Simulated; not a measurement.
# Y/SnS2/Y: the effect of an inserted layer

The clean Y/SnS2/Y junction against two with a changed interface. Both electrodes are Y hcp(0001); the barrier is SnS2 1T layers (two layers in the relaxed core). In the first transport cell, after relaxation, the nearest pair of electrode and barrier is Y–S at 2.57 Å, along the normal, at the lower face and Y–S at 2.57 Å, along the normal, at the upper one. Added layers are forced onto the same net, whatever their own spacing. All share a net of side 3.68 Å, which strains the lower electrode by +0.5 % and the barrier by +0.0 %, against typed lattice constants near PBE's. The first steps treat the bulk electrodes alone.

Calculated with an electronic-structure code; PBE+D3(BJ) DFT, plane waves, PAW files, in the first sound run; inputs show where later runs differ.

### 1. Set-up

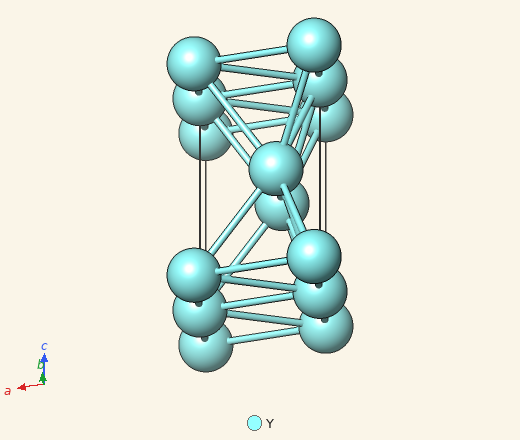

The cell as given, from a free direction (yttrium teal). 1×2×1 cells are drawn. Some periodic images of atoms are drawn too.

Structure file:

```cif
data_structure
_symmetry_space_group_name_H-M 'P 1'
_symmetry_Int_Tables_number 1
_cell_length_a 3.6800
_cell_length_b 3.6800
_cell_length_c 5.6483
_cell_angle_alpha 90.000
_cell_angle_beta 90.000
_cell_angle_gamma 120.000
_cell_volume 66.24
loop_
_atom_site_label
_atom_site_type_symbol
_atom_site_fract_x
_atom_site_fract_y
_atom_site_fract_z
_atom_site_occupancy
Y1 Y 0.00000 0.00000 0.00000 1
Y2 Y 0.33333 0.66667 0.50000 1
```

### 2. Layer spacing of the electrode

The electrode is held to the junction's net and relaxed along the normal; its spacing is used for the ideal lead layers.

Contents of input.yaml:

```yaml
crystal:
  lattice:
    - [3.68, 0.0, 0.0]
    - [-1.84, 3.1869734859, 0.0]
    - [0.0, 0.0, 5.6483114754]
  atoms:
    - { symbol: "Y", position: [0.0, 0.0, 0.0] }
    - { symbol: "Y", position: [0.3333333333, 0.6666666667, 0.5] }
kpoints:
  mp_grid: { grid: [12, 12, 6] }
scf:
  occupations: { method: fermi_dirac, width: 0.1 }
  max_iter: 150
hamiltonian:
  xc: pbe
  dispersion: d3bj
relax:
  f_tol: 0.01
  max_steps: 40
  cell: { fix: [a, b, angles] }
```

Started as:

```
> dft run input.yaml --threads 4 --pin off --max-ram 10240MiB --backend cpu --events-out ev --progress --plain --runs-dir out
```

Numbers of over 12 decimals in the logs are rounded to 6 here.

What it wrote:

```text
Engine: dft, aarch64-unknown-linux-gnu
Pseudopotentials: kind: paw
Pseudopotential: Y, paw, valence charge 11, recommended cutoff 420 eV (normal), Y.paw
Functional definition: PBE
  parameter kappa = 0.804
  parameter beta = 0.066725
  exchange = pbe_x(kappa = kappa, mu = beta*pi^2/3)
  correlation = pbe_c(beta = beta)
Crystal: 2 atoms, lattice volume = 66.244 Å³
Basis set: ecut = 420 eV, 1303 PW (Γ), exchange–correlation on 50×50×80 points (8 copies of the dense FFT grid, shifted against one another)
Bands: 15, of which v1, the nominal top of the filled ones, is band 11 counted from 1 (10 counted from 0)
Symmetry: 24 space group operations
Space group: P63/mmc (ITA 194), of the structure as read, at distance tolerance 4.0e-5 Å
k-points: 76 of 864
Non-local potential: Y, projectors of the file, l = 0: 3, l = 1: 2, l = 2: 2, l = 3: 1
PAW form: soft (Blöchl's): semilocal exchange-correlation on the pseudo side does not see the compensation charge
PAW one-centre angular grid: Y, 590 points (default); XC on 64 Gauss nodes
Initial density: superposition of atomic densities (neutral atoms: chi_scale 0, normalization atom), corrected by the library's trained network
Initial wavefunctions: pseudopotential atomic-orbital guess
Functional: x = pbe(κ = 0.804, μ = 0.219515), c = pbe(β = 0.066725)
SCF iter   1: F=—  HF=-7698.061242 eV  |F-HF|=—  |Δ(HF+E_count)|=         —  Δρ=1.60e-3  dr2=1.39e-3  ethr=1.77e-3  ⟨swp⟩=4.4  Hψ=4982  notcnv=0
preconditioner: auto → Kerker (q_TF=auto, 2.270 Å⁻¹)  [metal: Δε(μ)=0.016 eV  Ē_g=2.533 eV  σ=0.100 eV  W_gap=0.04  n_scr=22 (ndim 8)  ℏωp=11.2 eV  f_vac=0.000  D(μ)=3.66/eV (n_scr^D=34)]
SCF iter   2: F=—  HF=-7698.061686 eV  |F-HF|=—  |Δ(HF+E_count)|=   4.44e-4  Δρ=1.04e-3  dr2=5.67e-4  ethr=6.33e-6  ⟨swp⟩=2.1  Hψ=2541  notcnv=0
SCF iter   3: F=—  HF=-7698.062052 eV  |F-HF|=—  |Δ(HF+E_count)|=   3.66e-4  Δρ=2.37e-4  dr2=5.12e-5  ethr=2.58e-6  ⟨swp⟩=2.4  Hψ=1481  notcnv=0
SCF iter   4: F=—  HF=-7698.062037 eV  |F-HF|=—  |Δ(HF+E_count)|=   1.52e-5  Δρ=1.36e-4  dr2=8.35e-6  ethr=2.33e-7  ⟨swp⟩=2.5  Hψ=1736  notcnv=0
iter 5 did not close the SCF: its close was put off for the readings that it lacked (scf_convergence_deferred on its scf_iter line)
SCF iter   5: F=-7698.062037 eV  HF=-7698.062037 eV  |F-HF|=2.92e-8  |Δ(HF+E_count)|=   2.70e-7  Δρ=1.13e-5  dr2=4.22e-8  ethr=3.80e-8  ⟨swp⟩=2.0  Hψ=1830  notcnv=0
SCF iter   6: F=-7698.062037 eV  HF=-7698.062037 eV  |F-HF|=3.96e-9  |Δ(HF+E_count)|=   3.57e-8  Δρ=3.55e-6  dr2=6.45e-9  ethr=1.92e-10  ⟨swp⟩=1.8  Hψ=3889  notcnv=0
SCF 1 converged in 6 iterations: F = -7698.062037 eV  dr2 = 6.45e-9
  greatest PAW one-centre occupation: 0.994 electrons in one spin orbital (limit 2), on the Y atom at site 1 (counted from 0), in its partial waves of l = 0
relax step   1: F+E_penalty+E_count = -7698.06203729 eV  Δ(F+E_penalty+E_count) = +0.000e0 eV  max|allowed force component| = 7.864e-17 eV/Å  Δτ_max = 0.0000 Å  P = -1.874 GPa  Ω = 66.244 Å³  fix = [a, b, alpha, beta, gamma]  reactions: a -2.183, b -2.183 GPa  (6 SCF iters, dr2 threshold 1.00e-7 eV, accepted)
Crystal: 2 atoms, lattice volume = 65.335 Å³
Initial density: handed on by an earlier stage of this run
Initial wavefunctions: those handed on with the density
iter 1 solved again at ethr=2.57e-7 eV; its pass at ethr=3.10e-3 eV (dr2=5.66e-5 eV) is discarded
SCF iter   1: F=—  HF=-7698.066204 eV  |F-HF|=—  |Δ(HF+E_count)|=         —  Δρ=3.91e-4  dr2=5.35e-5  ethr=2.57e-7  ⟨swp⟩=2.9  Hψ=8422  notcnv=0
preconditioner: auto → Kerker (q_TF=auto, 2.276 Å⁻¹)  [metal: Δε(μ)=0.032 eV  Ē_g=2.560 eV  σ=0.100 eV  W_gap=0.08  n_scr=22 (ndim 8)  ℏωp=11.3 eV  f_vac=0.000  D(μ)=3.53/eV (n_scr^D=34)]
SCF iter   2: F=—  HF=-7698.066214 eV  |F-HF|=—  |Δ(HF+E_count)|=   1.04e-5  Δρ=2.35e-4  dr2=2.02e-5  ethr=2.43e-7  ⟨swp⟩=1.0  Hψ=1140  notcnv=0
SCF iter   3: F=—  HF=-7698.066221 eV  |F-HF|=—  |Δ(HF+E_count)|=   7.13e-6  Δρ=2.10e-5  dr2=2.39e-7  ethr=9.19e-8  ⟨swp⟩=2.4  Hψ=1652  notcnv=0
SCF iter   4: F=-7698.066221 eV  HF=-7698.066221 eV  |F-HF|=3.02e-10  |Δ(HF+E_count)|=   7.62e-8  Δρ=3.64e-6  dr2=9.08e-9  ethr=9.09e-10  ⟨swp⟩=4.0  Hψ=3659  notcnv=0
SCF 2 converged in 4 iterations: F = -7698.066221 eV  dr2 = 9.08e-9
relax step   2: F+E_penalty+E_count = -7698.06622148 eV  Δ(F+E_penalty+E_count) = -4.184e-3 eV  max|allowed force component| = 1.156e-17 eV/Å  Δτ_max = 0.0000 Å  P = -1.363 GPa  Ω = 65.335 Å³  energy of the carried Pulay correction = +2.128e-5 eV  fix = [a, b, alpha, beta, gamma]  reactions: a -1.944, b -1.944 GPa  (4 SCF iters, dr2 threshold 2.00e-7 eV, accepted)
Crystal: 2 atoms, lattice volume = 65.160 Å³
iter 1 solved again at ethr=6.09e-8 eV; its pass at ethr=3.10e-3 eV (dr2=1.34e-5 eV) is discarded
SCF iter   1: F=—  HF=-7698.066329 eV  |F-HF|=—  |Δ(HF+E_count)|=         —  Δρ=7.70e-5  dr2=2.08e-6  ethr=6.09e-8  ⟨swp⟩=3.4  Hψ=8085  notcnv=0
preconditioner: auto → Kerker (q_TF=auto, 2.277 Å⁻¹)  [metal: Δε(μ)=0.031 eV  Ē_g=2.564 eV  σ=0.100 eV  W_gap=0.08  n_scr=22 (ndim 8)  ℏωp=11.3 eV  f_vac=0.000  D(μ)=3.50/eV (n_scr^D=34)]
SCF iter   2: F=—  HF=-7698.066332 eV  |F-HF|=—  |Δ(HF+E_count)|=   2.95e-6  Δρ=4.62e-5  dr2=7.92e-7  ethr=9.46e-9  ⟨swp⟩=1.2  Hψ=1239  notcnv=0
SCF iter   3: F=-7698.066333 eV  HF=-7698.066333 eV  |F-HF|=2.02e-9  |Δ(HF+E_count)|=   3.08e-7  Δρ=4.53e-6  dr2=1.22e-8  ethr=4.67e-10  ⟨swp⟩=2.7  Hψ=4328  notcnv=0
SCF 3 converged in 3 iterations: F = -7698.066333 eV  dr2 = 1.22e-8
relax step   3: F+E_penalty+E_count = -7698.06633258 eV  Δ(F+E_penalty+E_count) = -1.111e-4 eV  max|allowed force component| = 4.857e-17 eV/Å  Δτ_max = 0.0000 Å  P = -1.261 GPa  Ω = 65.160 Å³  energy of the carried Pulay correction = +2.543e-5 eV  fix = [a, b, alpha, beta, gamma]  reactions: a -1.895, b -1.895 GPa  (3 SCF iters, dr2 threshold 1.03e-7 eV, accepted)
Initial wavefunctions: pseudopotential atomic-orbital guess (no wavefunctions were taken with the density)
iter 1 solved again at ethr=1.45e-7 eV; its pass at ethr=3.10e-3 eV (dr2=3.20e-5 eV) is discarded
SCF iter   1: F=—  HF=-7698.066305 eV  |F-HF|=—  |Δ(HF+E_count)|=         —  Δρ=8.27e-6  dr2=1.56e-8  ethr=1.45e-7  ⟨swp⟩=3.0  Hψ=8566  notcnv=0
eigensolver tolerance schedule: the retry pair's looser diagonalisation over-reported the residual by 2047.20 of it (diagonalisation noise at 0.11 of the residual, at the tolerance the schedule requests for it); recorded, not acted on — ethr = c·dr2/N_el stays at c = 1.0e-1
SCF iter   2: F=—  HF=-7698.066307 eV  |F-HF|=—  |Δ(HF+E_count)|=   1.95e-6  Δρ=4.62e-6  dr2=6.49e-9  ethr=7.09e-11  ⟨swp⟩=2.0  Hψ=2006  notcnv=0
SCF iter   3: F=—  HF=-7698.066307 eV  |F-HF|=—  |Δ(HF+E_count)|=   3.36e-9  Δρ=7.95e-7  dr2=2.15e-10  ethr=2.95e-11  ⟨swp⟩=3.0  Hψ=2033  notcnv=0
SCF iter   4: F=-7698.066307 eV  HF=-7698.066307 eV  |F-HF|=9.09e-13  |Δ(HF+E_count)|=  2.09e-11  Δρ=1.63e-7  dr2=1.43e-11  ethr=1.00e-12  ⟨swp⟩=3.5  Hψ=5170  notcnv=0
SCF 4 converged in 4 iterations: F = -7698.066307 eV  dr2 = 1.43e-11
relax step   4: F+E_penalty+E_count = -7698.06630662 eV  Δ(F+E_penalty+E_count) = +2.595e-5 eV  max|allowed force component| = 5.782e-17 eV/Å  Δτ_max = 0.0000 Å  P = -1.261 GPa  Ω = 65.160 Å³  fix = [a, b, alpha, beta, gamma]  reactions: a -1.895, b -1.895 GPa  stress off target by 7.22e-3 GPa on what of the cell is left free  SCF on the basis re-selected at this cell (its energy is not comparable with the rows above)  (4 SCF iters)
basis re-selected at this cell: Δ(F+E_penalty+E_count) = +2.595e-5 eV, ΔP = +0.000 GPa vs the last step (what re-selecting the basis moved, of the pressure what is left beyond the Pulay correction that the steps carried, after the strain that the cell walked since its last selection, with what the two solves' SCF thresholds leave and, on support functions, any second-order correction that the steps lacked; it is no m [...]
SCF converged after 4 iterations
Free energy (F): -7698.066307 eV
Harris-Foulkes:  -7698.066307 eV  (|F-HF|=9.09e-13)
Internal energy: -7697.952109 eV  (E = F + TS)
E sigma→0 (E₀):  -7698.009208 eV
Entropy (-TS):   -0.114197 eV (-57.099 meV/atom)
Fermi energy:    9.408657 eV
--- Per-component energies (eV) ---
  E_band       = -241.515833
  E_kinetic    = 609.257807
  E_local      = -1224.431784  (includes V_loc(G=0)·N_el)
  E_nonlocal   = 100.299295
  E_hartree    = 388.518792
  E_xc         = -345.884976
  E_vxc        = -397.091119  (∫ρ·V_xc dr)
  E_paw        = -5650.743799  (= ΣΔE_a)
  E_vpaw       = -106.587559  (= ΣTr[D̂ρ^β])
  E_aug_tail   = 0.000006  (compensation charges beyond the density's cutoff)
  E_ewald      = -1574.291560
  E_disp       = -0.675890  (pairwise vdW)
  E_smearing   = -0.114197  (= −TS)
  E_closure    = -0.000000  (closes the sum)
  Σ components = -7698.066307   (vs F -7698.066307, Δ=0.00e0)
--- Forces (eV/Å), atoms counted from 1 ---
  atom   1  Y      0.00000000    -0.00000000     0.00000000
  atom   2  Y      0.00000000     0.00000000    -0.00000000
  max |Σ_I F_I| component: 1.39e-17 eV/Å
--- Stress (GPa, compression-positive) ---
       -1.895235      -0.000000       0.000000
        0.000000      -1.895235      -0.000000
        0.000000      -0.000000       0.007221
  P = ⅓ Tr σ = -1.2611 GPa (-12.611 kbar)
--- Relaxed structure (3 steps of the walk, 3 accepted, 1 SCFs on fresh bases) ---
  F+E_penalty+E_count = -7698.06630662 eV   max|allowed force component| = 5.782e-17 eV/Å   (the final SCF, on the basis selected at the relaxed cell)
  cell:  # Å, volume = 65.1605 Å³
    - [3.680000, 0, 0]
    - [-1.840000, 3.186973, 0]
    - [0, 0, 5.555945]
  atoms:
    - { symbol: Y, position: [9.251858539620032e-18, -5.0885221963063406e-17, 0] }
    - { symbol: Y, position: [0.333333, 0.666667, 0.5] }
```

Wall time 2.6 s (4 threads of Arm Neoverse V2, shared host); peak memory 0.38 GiB; 9.6 s of CPU time.

Relaxation path:

| step | energy less that of the first step (eV) | largest force component (eV/Å) | pressure (GPa) | volume (Å³) |
| --- | --- | --- | --- | --- |
| 1 | 0.0000 | 0.0000 | -1.87 | 66.24 |
| 2 | -0.0042 | 0.0000 | -1.36 | 65.34 |
| 3 | -0.0043 | 0.0000 | -1.26 | 65.16 |
| 4* | -0.0043 | 0.0000 | -1.26 | 65.16 |

Relaxation steps marked * repeat the geometry before them on a plane-wave basis chosen anew for their cell, so energy and pressure can jump there.

Forces are held to the 24 operations that the run works with; a distortion that breaks them can't arise in this run.

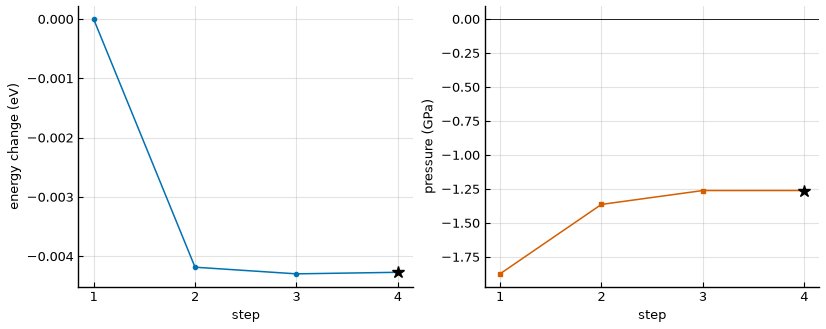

Energy and pressure along the relaxation. Stars mark steps on a basis chosen anew.

| conventional cell, symmetrised | before | after | change |
| --- | --- | --- | --- |
| a (Å) | 3.680 | 3.680 | -0.0 % |
| b (Å) | 3.680 | 3.680 | -0.0 % |
| c (Å) | 5.648 | 5.556 | -1.6 % |
| volume (Å³/atom) | 33.12 | 32.58 | -1.6 % |

The relaxed structure:

```xyz
2
Lattice="3.6800 0.0000 0.0000 -1.8400 3.1870 0.0000 0.0000 0.0000 5.5559" Properties=species:S:1:pos:R:3 pbc="T T T"
Y     0.0000    0.0000    0.0000
Y     0.0000    2.1246    2.7780
```

This step gave:

```yaml
free_energy: -7698.0663 eV
fermi_energy: 9.409 eV
pressure: -1.261 GPa
```

(Part 1 of 6 ends here.)

[Logs are printed without paths, hosts, clocks, repeated set-up lines and the standing remarks that a program may print on its own settings, such as how far it seeks lower states.]

[Hosts, paths, dates, database ids (printed as entryN), source tags and the programs' standing remarks are cut or masked in the printed files.]
